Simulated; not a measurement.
# RbVCl3: magnetic states, part 2 of 4

Aim, for RbVCl3: find which magnetic order is lowest.

DFT PBE, scalar-relativistic, plane waves, PAW for the base; runs at other levels say so in their headings and inputs. Earlier steps stand in the parts before. Steps at another level of theory say so in their titles or inputs.

### Step 3. Magnetic start with U = 7 eV: antiferromagnetic, doubled cell, propagation vector (1/2, 1/2, 1/2)

Contents of input.yaml:

```yaml
crystal:
  lattice:
    - [5.0251470771, 0.0, 5.0251470771]
    - [0.0, 5.0251470771, 5.0251470771]
    - [0.0, 0.0, 10.0502941543]
  atoms:
    - { symbol: Rb, position: [0.0, 1.0, 1.0] }
    - { symbol: V, position: [0.5, 0.5, 0.75], spin: 3.0 }
    - { symbol: Cl, position: [0.5, 0.5, 0.5] }
    - { symbol: Cl, position: [0.5, 0.0, 0.0] }
    - { symbol: Cl, position: [1.0, 0.5, 0.0] }
    - { symbol: Rb, position: [0.0, 1.0, 0.5] }
    - { symbol: V, position: [0.5, 0.5, 0.25], spin: -3.0 }
    - { symbol: Cl, position: [0.5, 0.5, 0.0] }
    - { symbol: Cl, position: [0.5, 0.0, 0.5] }
    - { symbol: Cl, position: [1.0, 0.5, 0.5] }
basis:
  ecutwfc: 420
kpoints:
  mp_grid: { grid: [8, 8, 4] }
hamiltonian:
  xc: pbe
  hubbard: { sites: [{ species: V, l: d, u_eff: 7.0 }] }
scf:
  occupations: { method: gaussian, width: 0.05 }
output:
  forces: true
  stress: true
  eigenvalues: true
  populations: true
magnetization:
  spin_polarized: true
```

Run with:

```bash
$ dft run input.yaml --threads 1 --pin off --max-ram 2560MiB --backend cpu --events-out ev --progress --plain --runs-dir out
```

Log:

```text
Warning: RAYON_NUM_THREADS=1 ignored (pool sized by the plan → 1); use --threads N
Rb: projections on atomic orbitals take those of the free atom [Ar 3d10] 4s2 4p6 5s1, of charge +0.00 (hamiltonian.pseudopotentials.projection_atoms); the dataset's partial waves leave at most 2.5e-6 of an orbital's norm unspanned inside its sphere
V: projections on atomic orbitals take those of the free atom [Ne] 3s2 3p6 3d3 4s2, of charge +0.00 (hamiltonian.pseudopotentials.projection_atoms); the dataset's partial waves leave at most 5.8e-7 of an orbital's norm unspanned inside its sphere
Cl: projections on atomic orbitals take those of the free atom [Ne] 3s2 3p5, of charge +0.00 (hamiltonian.pseudopotentials.projection_atoms); the dataset's partial waves leave at most 2.1e-7 of an orbital's norm unspanned inside its sphere
Engine: dft, aarch64-unknown-linux-gnu
Pseudopotentials: kind: paw
Pseudopotential: Rb, paw, valence charge 9, recommended cutoff 420 eV (normal), Rb.paw
Pseudopotential: V, paw, valence charge 13, recommended cutoff 420 eV (normal), V.paw
Pseudopotential: Cl, paw, valence charge 7, recommended cutoff 420 eV (normal), Cl.paw
Functional definition: PBE
  parameter kappa = 0.804
  parameter beta = 0.06672455060314922
  exchange = pbe_x(kappa = kappa, mu = beta*pi^2/3)
  correlation = pbe_c(beta = beta)
Crystal: 10 atoms, lattice volume = 253.791 Å³
Basis set: ecut = 420 eV, 4957 PW (Γ), exchange–correlation on 96×96×144 points (8 copies of the dense FFT grid, shifted against one another)
Bands: 56, of which v1, the nominal top of the filled ones, is band 43 counted from 1 (42 counted from 0)
Symmetry: 48 space group operations
Space group: Fm-3m (ITA 225), of the structure as read, at distance tolerance 6.3e-5 Å
Magnetic group: BNS 225.121 (UNI 1623), of the structure as read, at distance tolerance 6.3e-5 Å
k-points: 19 of 256
Non-local potential: Rb, projectors of the file, l = 0: 3, l = 1: 2, l = 2: 2
Non-local potential: V, projectors of the file, l = 0: 3, l = 1: 2, l = 2: 3, l = 3: 1
Non-local potential: Cl, projectors of the file, l = 0: 2, l = 1: 2, l = 2: 2
PAW form: soft (Blöchl's): semilocal exchange-correlation on the pseudo side does not see the compensation charge
PAW one-centre angular grid: Rb, 110 points (default); XC on 64 Gauss nodes
PAW one-centre angular grid: V, 590 points (default); XC on 64 Gauss nodes
PAW one-centre angular grid: Cl, 110 points (default); XC on 64 Gauss nodes
Initial density: superposition of atomic densities (chi_scale 0.1, normalization cell, long waves kept (reshape's long-wave potential 0.00 eV rms))
Starting moments: Σ|m| = 6 μB on 2 of 10 sites
Starting magnetic order: antiferromagnet; a translation exchanges its spin sublattices: spin-degenerate at every k-point
Initial wavefunctions: pseudopotential atomic-orbital guess
Functional: x = pbe(κ = 0.804, μ = 0.2195149727645171), c = pbe(β = 0.06672455060314922)
SCF iter   1: F=—  HF=-18848.417709 eV  |F-HF|=—  |Δ(HF+E_count)|=         —  Δρ=6.82e-2 (↑6.82e-2 ↓6.82e-2)  dr2=5.01e1  dr2_m=2.44e0  M=0.000 μB ∫|m|=8.752 μB  β_m=1.00  ethr=3.10e-3  ⟨swp⟩=7.1  Hψ=4281  notcnv=0  defer=27
preconditioner: auto → Kerker (q_TF=auto, 2.278 Å⁻¹)  [metal: Δε(μ)=0.005 eV  Ē_g=10.516 eV  σ=0.050 eV  W_gap=0.05  n_scr=58 (ndim 8)  ℏωp=18.9 eV  f_vac=0.000  D(μ)=10.26/eV (n_scr^D=64)]
spin=Collinear: Kerker preconditioning applied to the charge; magnetization (m = ρ↑ − ρ↓) channel mixes plain (no charge-response kernel on spin).
SCF iter   2: F=—  HF=-18843.003922 eV  |F-HF|=—  |Δ(HF+E_count)|=    5.41e0  Δρ=2.56e-2 (↑2.56e-2 ↓2.56e-2)  dr2=4.27e0  dr2_m=8.31e-1  M=0.000 μB ∫|m|=7.611 μB  β_m=0.30  ethr=3.10e-3  ⟨swp⟩=4.2  Hψ=2524  notcnv=0  defer=106
preconditioner: auto → Resta (q_TF=auto, 2.278 Å⁻¹)  ε∞=3.6  [insulator: Δε(μ)=0.962 eV  Ē_g=11.683 eV  σ=0.050 eV  W_gap=1.00  n_scr=58 (ndim 8)  ℏωp=18.9 eV  f_vac=0.000  D(μ)=0.00/eV (n_scr^D=0)  ε∞_Penn≈3.6]
spin=Collinear: Resta preconditioning applied to the charge; magnetization (m = ρ↑ − ρ↓) channel mixes plain (no charge-response kernel on spin).
SCF iter   3: F=—  HF=-18844.086183 eV  |F-HF|=—  |Δ(HF+E_count)|=    1.08e0  Δρ=2.21e-2 (↑2.21e-2 ↓2.21e-2)  dr2=1.13e0  dr2_m=8.75e-1  M=0.000 μB ∫|m|=7.122 μB  β_m=0.30  ethr=3.10e-3  ⟨swp⟩=3.3  Hψ=1680  notcnv=0  defer=137
SCF iter   4: F=—  HF=-18845.156921 eV  |F-HF|=—  |Δ(HF+E_count)|=    1.07e0  Δρ=1.58e-2 (↑1.58e-2 ↓1.58e-2)  dr2=1.74e-1  dr2_m=5.44e-1  M=0.000 μB ∫|m|=6.846 μB  β_m=0.30  ethr=1.31e-3  ⟨swp⟩=3.6  Hψ=1882  notcnv=0  defer=149
SCF iter   5: F=—  HF=-18846.076333 eV  |F-HF|=—  |Δ(HF+E_count)|=   9.19e-1  Δρ=1.17e-2 (↑1.17e-2 ↓1.17e-2)  dr2=8.52e-2  dr2_m=3.05e-1  M=0.000 μB ∫|m|=6.722 μB  β_m=0.30  ethr=2.02e-4  ⟨swp⟩=4.1  Hψ=1752  notcnv=0  defer=153
SCF iter   6: F=—  HF=-18846.588189 eV  |F-HF|=—  |Δ(HF+E_count)|=   5.12e-1  Δρ=8.22e-3 (↑8.22e-3 ↓8.22e-3)  dr2=1.15e-2  dr2_m=1.55e-1  M=0.000 μB ∫|m|=6.650 μB  β_m=0.30  ethr=9.91e-5  ⟨swp⟩=4.3  Hψ=1902  notcnv=0  defer=138
SCF iter   7: F=—  HF=-18846.884445 eV  |F-HF|=—  |Δ(HF+E_count)|=   2.96e-1  Δρ=6.12e-3 (↑6.12e-3 ↓6.12e-3)  dr2=1.67e-3  dr2_m=8.70e-2  M=0.000 μB ∫|m|=6.578 μB  β_m=0.30  ethr=1.34e-5  ⟨swp⟩=3.6  Hψ=2019  notcnv=0  defer=147
Mixer restart at iter 7: flushing history
spin-set hold released at iteration 7 (site moments contracting): the magnetisation degrees of freedom join the quasi-Newton model from the next iteration; the mixer history was flushed
SCF iter   8: F=—  HF=-18847.056004 eV  |F-HF|=—  |Δ(HF+E_count)|=   1.72e-1  Δρ=4.76e-3 (↑4.76e-3 ↓4.76e-3)  dr2=4.32e-3  dr2_m=5.21e-2  M=0.000 μB ∫|m|=6.515 μB  β_m=0.65  ethr=1.94e-6  ⟨swp⟩=2.8  Hψ=1911  notcnv=0  defer=144
SCF iter   9: F=—  HF=-18847.284380 eV  |F-HF|=—  |Δ(HF+E_count)|=   2.28e-1  Δρ=8.40e-4 (↑8.40e-4 ↓8.40e-4)  dr2=1.88e-3  dr2_m=8.54e-4  M=0.000 μB ∫|m|=6.324 μB  β_m=0.63  ethr=1.94e-6  ⟨swp⟩=4.5  Hψ=2565  notcnv=0  defer=136
SCF iter  10: F=—  HF=-18847.284495 eV  |F-HF|=—  |Δ(HF+E_count)|=   1.15e-4  Δρ=2.47e-4 (↑2.47e-4 ↓2.47e-4)  dr2=2.99e-4  dr2_m=1.02e-4  M=0.000 μB ∫|m|=6.317 μB  β_m=0.75  ethr=1.94e-6  ⟨swp⟩=2.7  Hψ=2122  notcnv=0  defer=122
SCF iter  11: F=—  HF=-18847.284742 eV  |F-HF|=—  |Δ(HF+E_count)|=   2.47e-4  Δρ=7.93e-5 (↑7.93e-5 ↓7.93e-5)  dr2=2.65e-5  dr2_m=1.01e-5  M=0.000 μB ∫|m|=6.305 μB  β_m=0.86  ethr=3.48e-7  ⟨swp⟩=2.1  Hψ=1557  notcnv=0  defer=122
SCF iter  12: F=—  HF=-18847.284770 eV  |F-HF|=—  |Δ(HF+E_count)|=   2.77e-5  Δρ=1.05e-5 (↑1.05e-5 ↓1.05e-5)  dr2=1.37e-6  dr2_m=1.26e-7  M=0.000 μB ∫|m|=6.300 μB  β_m=0.89  ethr=3.08e-8  ⟨swp⟩=2.3  Hψ=1778  notcnv=0  defer=122
SCF iter  13: F=—  HF=-18847.284770 eV  |F-HF|=—  |Δ(HF+E_count)|=   8.02e-8  Δρ=2.83e-6 (↑2.83e-6 ↓2.83e-6)  dr2=1.26e-7  dr2_m=2.69e-9  M=0.000 μB ∫|m|=6.299 μB  β_m=0.95  ethr=1.59e-9  ⟨swp⟩=2.0  Hψ=1569  notcnv=0  defer=122
SCF iter  14: F=-18847.284770 eV  HF=-18847.284770 eV  |F-HF|=6.55e-11  |Δ(HF+E_count)|=   5.31e-8  Δρ=7.58e-7 (↑7.58e-7 ↓7.58e-7)  dr2=7.28e-9  dr2_m=2.98e-10  M=0.000 μB ∫|m|=6.299 μB  ethr=1.16e-10  ⟨swp⟩=15.5  Hψ=5579  notcnv=0
SCF 1 converged in 14 iterations: F = -18847.284770 eV  dr2 = 7.28e-9
Symmetry: 8 space group operations
k-points: 46 of 256
Initial density: read from a saved state, or passed on in memory by an earlier SCF of this step, an earlier step, the calling program or the single point that the run made first
Starting moments: Σ|m| = 6 μB on 2 of 10 sites; this step starts from the density that it was given
Initial wavefunctions: those read from a saved state, or passed on in memory by an earlier step or the calling program
the translation (0, 0, 0.5) carries every atom to within crystal.symmetry.tolerance of an atom of its element with the starting moment reversed, but both spin channels are solved: the run starts from a saved state that isn't shown to keep it, or this solve from the single point that its walk made first
iter 1 solved again at ethr=8.44e-12 eV; its pass at ethr=1.16e-6 eV (dr2=7.26e-9 eV) is discarded
SCF iter   1: F=—  HF=-18847.284770 eV  |F-HF|=—  |Δ(HF+E_count)|=         —  Δρ=7.56e-7 (↑7.56e-7 ↓7.56e-7)  dr2=7.26e-9  dr2_m=2.97e-10  M=0.000 μB ∫|m|=6.299 μB  ethr=8.44e-12  ⟨swp⟩=1.0  Hψ=20446  notcnv=0
preconditioner: auto → Resta (q_TF=auto, 2.278 Å⁻¹)  ε∞=3.4  [insulator: Δε(μ)=5.222 eV  Ē_g=12.137 eV  σ=0.050 eV  W_gap=1.00  n_scr=58 (ndim 8)  ℏωp=18.9 eV  f_vac=0.030  D(μ)=0.00/eV (n_scr^D=0)  ε∞_Penn≈3.4]
spin=Collinear: Resta preconditioning applied to the charge; magnetization (m = ρ↑ − ρ↓) channel mixes plain (no charge-response kernel on spin).
SCF iter   2: F=-18847.284770 eV  HF=-18847.284770 eV  |F-HF|=8.81e-9  |Δ(HF+E_count)|=   6.48e-9  Δρ=1.02e-6 (↑1.02e-6 ↓1.02e-6)  dr2=9.13e-9  dr2_m=5.17e-10  M=0.000 μB ∫|m|=6.299 μB  ethr=8.44e-12  ⟨swp⟩=1.0  Hψ=18096  notcnv=0
SCF 2 converged in 2 iterations: F = -18847.284770 eV  dr2 = 9.13e-9
SCF converged after 14 iterations
Magnetization: 0.0000 μB (43.0000 up, 43.0000 down)
Absolute magnetization: 6.2906 μB (∫|ρ↑−ρ↓|, with the PAW one-centre terms)
Spin contamination: 3.0125 ħ² per cell (⟨S²⟩ above its minimum at these occupations)
Per-site moments (μB) at R_I (Å): [(-1.9773265548567262e-16, 1.465742674559193), (2.5533346731313933, 1.036436584655312), (-1.643328055406257e-17, 1.036436584655312), (-4.081277877693495e-17, 1.0364365846553123), (-5.446014220537214e-17, 1.0364365846553123), (1.9773265548567284e-16, 1.465742674559193), (-2.5533346731313937, 1.0364365846553123), (1.1898641399877529e-17, 1.0364365846553127), (4.0812778776935036e-17, 1.0364365846553123), (5.4460142205372143e-17, 1.0364365846553123)]
Free energy (F): -18847.284770 eV
Harris-Foulkes:  -18847.284770 eV  (|F-HF|=6.55e-11)
Internal energy: -18847.284770 eV  (E = F + TS)
E sigma→0 (E₀):  -18847.284770 eV
Fermi energy:    5.998303 eV
--- Per-component energies (eV) ---
  E_band       = -804.363079
  E_kinetic    = 2023.318597
  E_local      = -5919.965551  (includes V_loc(G=0)·N_el)
  E_nonlocal   = 439.706043
  E_hartree    = 2233.520097
  E_xc         = -1163.936466
  E_vxc        = -1335.155571  (∫ρ·V_xc dr)
  E_hubbard    = 3.034808  (on-site DFT+U / exact-exchange correction)
  E_vhub       = -18.052598  (the Hubbard potential's part of the band-sum identity)
  E_paw        = -11425.688904  (= ΣΔE_a)
  E_vpaw       = -461.260032  (= ΣTr[D̂ρ^β])
  E_aug_tail   = 0.001055  (compensation charges beyond the density's cutoff)
  E_ewald      = -5037.274449
  E_smearing   = -0.000000  (= −TS)
  E_closure    = 0.000000  (closes the sum)
  Σ components = -18847.284770   (vs F -18847.284770, Δ=0.00e0)
--- Forces (eV/Å), atoms counted from 1 ---
  atom   1  Rb    -0.00000000     0.00000000     0.00000000
  atom   2  V     -0.00000000    -0.00000000    -0.00000000
  atom   3  Cl     0.00000000     0.00000000     0.00000000
  atom   4  Cl    -0.00000000     0.00000000    -0.00000000
  atom   5  Cl     0.00000000     0.00000000    -0.00000000
  atom   6  Rb     0.00000000    -0.00000000    -0.00000000
  atom   7  V      0.00000000     0.00000000     0.00000000
  atom   8  Cl    -0.00000000    -0.00000000    -0.00000000
  atom   9  Cl     0.00000000    -0.00000000     0.00000000
  atom  10  Cl    -0.00000000    -0.00000000     0.00000000
  max |Σ_I F_I| component: 3.03e-28 eV/Å
--- Stress (GPa, compression-positive) ---
        3.074865       0.000000       0.000000
        0.000000       3.074865       0.000000
        0.000000      -0.000000       3.074865
  P = ⅓ Tr σ = 3.0749 GPa (30.749 kbar)
--- Band table (eV; the first three rows and the last of 38) ---
  k-point 0 ↑: bands = ["-59.8347", "-57.1649", "-33.7039", "-33.7039", "-33.7039", "-31.0626", "-31.0626", "-31.0626", "-20.8157", "-20.8100", "-10.2021", "-9.6144", "-9.6144", "-9.6144", "-9.3747", "-9.3747", "-4.9987", "-4.9987", "-4.9987", "-4.9296", "-4.9296", "-4.9296", "-0.8395", "0.2211", "0.2211", "0.2211", "0.7582", "0.7582", "0.7582", "1.6992", "1.6992", "2.4915", "2.4915", "2.4915", "2.6509", "2.6509", "2.6509", "2.9833", "2.9833", "2.9833", "3.3871", "3.3871", "3.3871", "8.7771", "8.7813", "8.7813", "9.5767", "10.3360", "10.3360", "10.4932", "10.5520", "10.5520", "10.5520", "10.5710", "10.5710", "10.5710"]
  k-point 1 ↑: bands = ["-59.8347", "-57.1649", "-33.7039", "-33.7038", "-33.7038", "-31.0626", "-31.0625", "-31.0625", "-20.8148", "-20.8108", "-10.1312", "-9.7183", "-9.5816", "-9.5816", "-9.4125", "-9.4125", "-4.9770", "-4.9770", "-4.9453", "-4.9274", "-4.9274", "-4.9025", "-0.5771", "0.1929", "0.2615", "0.2615", "0.5784", "0.9164", "0.9164", "1.6159", "1.6159", "2.1742", "2.1860", "2.1860", "2.7475", "2.7863", "2.8112", "2.8112", "2.9576", "2.9576", "3.1853", "3.1853", "3.2663", "8.9231", "8.9231", "9.4406", "10.0727", "10.4133", "10.5459", "10.5459", "10.6077", "10.6077", "10.8584", "10.9534", "10.9534", "11.1874"]
  k-point 2 ↑: bands = ["-59.8347", "-57.1649", "-33.7039", "-33.7038", "-33.7038", "-31.0626", "-31.0625", "-31.0625", "-20.8134", "-20.8122", "-9.9484", "-9.9334", "-9.5008", "-9.5008", "-9.4981", "-9.4981", "-4.9431", "-4.9431", "-4.9373", "-4.9373", "-4.8837", "-4.8834", "-0.1304", "0.0917", "0.3083", "0.3083", "0.3575", "1.2653", "1.2653", "1.3312", "1.3312", "1.7205", "1.9878", "1.9878", "2.6962", "2.9072", "2.9072", "2.9427", "2.9427", "2.9474", "2.9474", "2.9946", "2.9952", "9.1013", "9.1013", "10.2381", "10.3873", "10.3873", "10.4829", "10.6960", "10.6960", "10.8865", "10.9860", "11.5839", "11.5839", "11.6481"]
  k-point 18 ↓: bands = ["-59.8346", "-57.1648", "-33.7039", "-33.7039", "-33.7038", "-31.0626", "-31.0626", "-31.0625", "-20.8128", "-20.8128", "-9.8863", "-9.8700", "-9.6352", "-9.6352", "-9.4452", "-9.4443", "-4.9189", "-4.9189", "-4.9039", "-4.9006", "-4.9005", "-4.9005", "0.1333", "0.2199", "0.2199", "0.2853", "0.3863", "1.0975", "1.0975", "1.4091", "1.4123", "1.9874", "1.9874", "2.2857", "2.2857", "2.2879", "2.5443", "2.5685", "2.8956", "2.8956", "3.1660", "3.1660", "3.2577", "8.6699", "8.9576", "9.8344", "10.5089", "10.8376", "10.8376", "11.0804", "11.5458", "11.5458", "11.8212", "11.8337", "12.1779", "12.1779"]
Occupation matrices written to <dir>
--- Löwdin populations: 10 sites ---
  site symbol       q [e]    m [muB]
     0     Rb      8.2398     0.0000
     1      V     11.8669     2.9999
     2     Cl      7.5819     0.0000
     3     Cl      7.5819     0.0000
     4     Cl      7.5819     0.0000
     5     Rb      8.2398     0.0000
     6      V     11.8669    -2.9999
     7     Cl      7.5819     0.0000
     8     Cl      7.5819     0.0000
     9     Cl      7.5819     0.0000
  spilling = 0.003432 (of n_electrons = 86.000000)
```

Run time: 88 s. Hardware: 1 thread of Arm Neoverse V1, shared host; peak memory 1.4 GiB.

Result: -1884.7285 eV/atom at zero smearing, pressure 3.07 GPa and a gap of 5.22 eV on the mesh. Site moments in spheres: V +2.55, V -2.55 μB; cell moment 0.00 μB.

### Step 4. Which state is lowest with U = 7 eV

All runs keep the base geometry. A propagation vector, in units of the reciprocal vectors, doubles the cell. Energies are extrapolated to zero smearing. Site moments are spin moments in atom-centred spheres that scale with the neighbour distance.

| start | ends | energy above the lowest (meV/atom) | site moments (μB) | gap on the mesh (eV) | pressure (GPa) | CPU time |
| --- | --- | --- | --- | --- | --- | --- |
| antiferromagnetic, doubled cell, propagation vector (1/2, 1/2, 1/2) | antiferromagnetic | 0.00 | V +2.55, V -2.55 | 5.22 | 3.1 | 88 s |
| ferromagnetic | ferromagnetic | 4.36 | V +2.54 | 4.94 | 3.2 | 2.2 min |

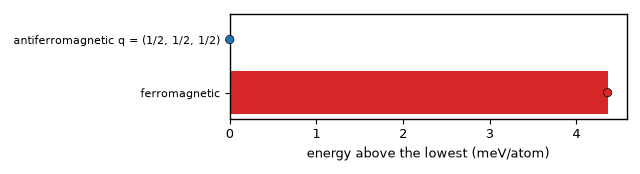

Energy of the state reached from each start; grey ends non-magnetic, red ferromagnetic, blue antiferromagnetic, green ferrimagnetic.

### Step 5. Start: no spin polarisation, with r2SCAN

Contents of input.yaml:

```yaml
crystal:
  lattice:
    - [5.0251470771, 0.0, 0.0]
    - [0.0, 5.0251470771, 0.0]
    - [0.0, 0.0, 5.0251470771]
  atoms:
    - { symbol: Rb, position: [0.0, 0.0, 0.0] }
    - { symbol: V, position: [0.5, 0.5, 0.5] }
    - { symbol: Cl, position: [0.5, 0.5, 0.0] }
    - { symbol: Cl, position: [0.5, 0.0, 0.5] }
    - { symbol: Cl, position: [0.0, 0.5, 0.5] }
basis:
  ecutwfc: 500
kpoints:
  mp_grid: { grid: [8, 8, 8] }
hamiltonian:
  xc: r2scan
scf:
  occupations: { method: gaussian, width: 0.02 }
output:
  forces: true
  stress: true
  eigenvalues: true
```

Run with:

```bash
$ dft run input.yaml --threads 1 --pin off --max-ram 2560MiB --backend cpu --events-out ev --progress --plain --runs-dir out
```

Log, cut to the lines that bear on the results:

```text
Warning: RAYON_NUM_THREADS=1 ignored (pool sized by the plan → 1); use --threads N
[...]
Pseudopotentials: kind: paw
Pseudopotential: Rb, paw, valence charge 9, recommended cutoff 500 eV (meta_gga), Rb.paw
Pseudopotential: V, paw, valence charge 13, recommended cutoff 500 eV (meta_gga), V.paw
Pseudopotential: Cl, paw, valence charge 7, recommended cutoff 500 eV (meta_gga), Cl.paw
Functional definition: r2SCAN
[...]
Crystal: 5 atoms, lattice volume = 126.896 Å³
[...]
  atom   2  V      0.00000000    -0.00000000    -0.00000000
  atom   3  Cl     0.00000000    -0.00000000     0.00000000
  atom   4  Cl     0.00000000     0.00000000    -0.00000000
  atom   5  Cl     0.00000000    -0.00000000     0.00000000
[...]
--- Stress (GPa, compression-positive) ---
       -3.721641       0.000000       0.000000
        0.000000      -3.721641       0.000000
        0.000000       0.000000      -3.721641
  P = ⅓ Tr σ = -3.7216 GPa (-37.216 kbar)
--- Band table (eV; the first three rows and the last of 35) ---
[... band rows left out ...]
[...]
```

Run time: 20 s. Hardware: 1 thread of Arm Neoverse V1, shared host; peak memory 0.7 GiB.

Read-out: -1890.5771 eV/atom at zero smearing, pressure -3.72 GPa and no gap on the mesh.

[end of part 2 of 4]
